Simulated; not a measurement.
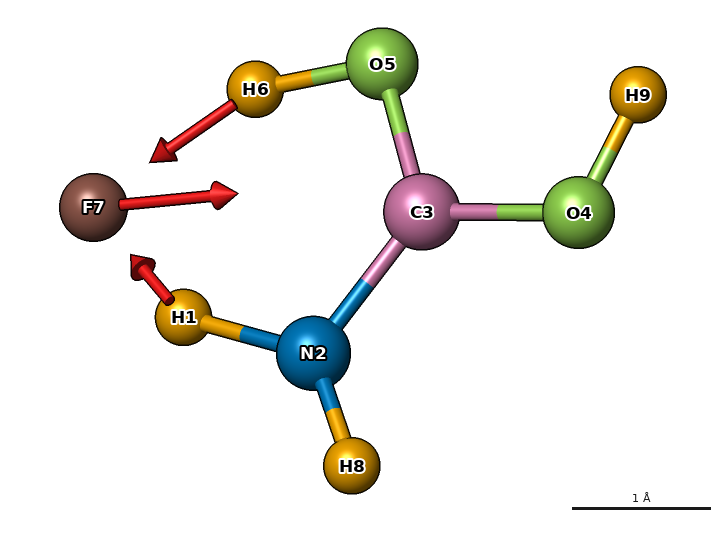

Arrows show the forces on the atoms, 1 Å of arrow for 1 eV/Å; forces under a tenth of the largest aren't drawn. Level of theory: PBE0-D4/def2-SVP.

On which atom is the force largest, and how large is it?

On F7: 0.98 eV/Å.

List the force components in the frame of the picture (x right, y up, z towards the viewer), in eV/Å.

```csv
atom,Fx,Fy,Fz
H1,−0.29,0.34,−0.32
N2,0.02,0.00,0.01
C3,−0.02,0.00,−0.01
O4,0.00,−0.01,0.00
O5,0.05,0.02,0.02
H6,−0.62,−0.43,−0.17
F7,0.86,0.08,0.46
H8,0.00,−0.01,0.00
H9,0.00,0.01,0.00
```

Cost: the PBE0-D4/def2-SVP run behind this (9 atoms in its input) took 35 s on 4 threads of Arm Neoverse V1. The host was shared, so the time is rough. The program was a development build.
